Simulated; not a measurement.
# AlPt3N (built on the sites of a database entry of InNi3N), mode at q = (0, 0, -0.5) of 105.7i cm⁻¹, pattern of space group no. 11: energy from the parent against largest atomic shift, fitted and tested on a withheld row

System: AlPt3N (built on the sites of a database entry of InNi3N), mode at q = (0, 0, -0.5) of 105.7i cm⁻¹, pattern of space group no. 11, 2 Al, 6 Pt and 2 N in the cell. Cell as run: a = 4.209, b = 4.209, c = 8.417 Å, angles 90.0, 90.0, 90.0°, 10 atoms. From the study “AlPt3N (built on the sites of a database entry of InNi3N): following an unstable mode”.

Method: DFT RPBE, scalar-relativistic, plane waves, PAW. Settings shared by all rows: cutoff 420 eV, Methfessel-Paxton occupations, smearing width 0.2 eV. Each path keeps the symmetry of its pattern, so a lower phase may lie along a pattern not tried. Spin-orbit coupling is left out, which can matter for the heavy elements here. The starting cell was built on a prototype and not taken from a measurement, so the phase need not exist.

Computed values, one withheld:

| largest atomic shift (Å) | energy from the parent (meV/atom) |
| --- | --- |
| 0 | 0.00 |
| 0.04 | -0.54 |
| 0.08 | -1.83 |
| 0.14 | -3.08 |
| 0.22 | ? |
| 0.32 | 26.60 |

Choose a law, fit it, and give the withheld energy from the parent (largest atomic shift = 0.22 Å).

**Law.** Measured from the parent, where it is zero, the energy is expanded in even powers of the amplitude, as for a mode whose two signs are alike. In symbols, E = c2 u² + c4 u⁴ + c6 u⁶, with energy from the parent in meV/atom.

**Fit.** Least squares on 4 rows gives c2 = -354.614, c4 = 11039.8 and c6 = -49219.

| largest atomic shift (Å) | computed | fit | computed − fit |
| --- | --- | --- | --- |
| 0.04 | -0.54 | -0.539 | -0.001 |
| 0.08 | -1.83 | -1.830 | 0.000 |
| 0.14 | -3.08 | -3.080 | 0.000 |
| 0.32 | 26.60 | 26.600 | 0.000 |

The quadratic term is negative, so the parent is unstable along this mode; the fit's minimum lies at u = 0.135 Å, 3.09 meV/atom down.

**Prediction.** At largest atomic shift = 0.22 Å the law predicts 3.118 meV/atom. The computed value is 2.23 meV/atom, 0.888 below the prediction. The row lies between fitted rows, so this is an interpolation.

So the prediction fails: the law follows the fitted rows but not this one.

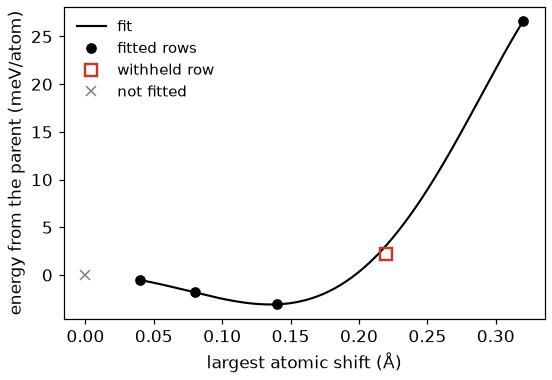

The rows, the fitted law and the withheld row.

Measured cost of this study's runs, whether or not they are used above (RPBE, AlPt3N, cutoff 420 eV), all on 8 threads of Arm Neoverse V2, shared host:

| run | atoms | k-mesh | q-mesh | runs | wall time |
| --- | --- | --- | --- | --- | --- |
| SCF | 5 | 6×6×6 | – | 1 | 0.58 s |
| cell relaxation | 5 | 6×6×6 | – | 1 | 3.2 s |
| cell relaxation | 5 | 8×8×8 | – | 5 | 2.8 s to 3.3 min each |
| DFPT phonons | 5 | 8×8×8 | – | 1 | 21 s |
| DFPT phonons | 5 | 8×8×8 | 4×4×4 | 1 | 8.5 min |
| SCF | 5 | 8×8×8 | – | 20 | 0.74 to 4.3 s each |
| cell relaxation | 5 | 10×10×8 | – | 1 | 17 s |
| DFPT phonons | 5 | 10×10×8 | – | 1 | 67 s |
| cell relaxation | 5 | 9×9×9 | – | 1 | 17 s |
| DFPT phonons | 5 | 9×9×9 | – | 1 | 94 s |
| cell relaxation | 5 | 10×8×8 | – | 1 | 29 s |
| DFPT phonons | 5 | 10×8×8 | – | 1 | 2.4 min |
| SCF | 10 | 8×8×4 | – | 17 | 3.4 to 11 s each |
| cell relaxation | 10 | 8×8×4 | – | 2 | 98 s to 4.1 min each |

[Hosts, paths, dates, database ids (printed as entryN), source tags and the programs' standing remarks are cut or masked in the printed files.]
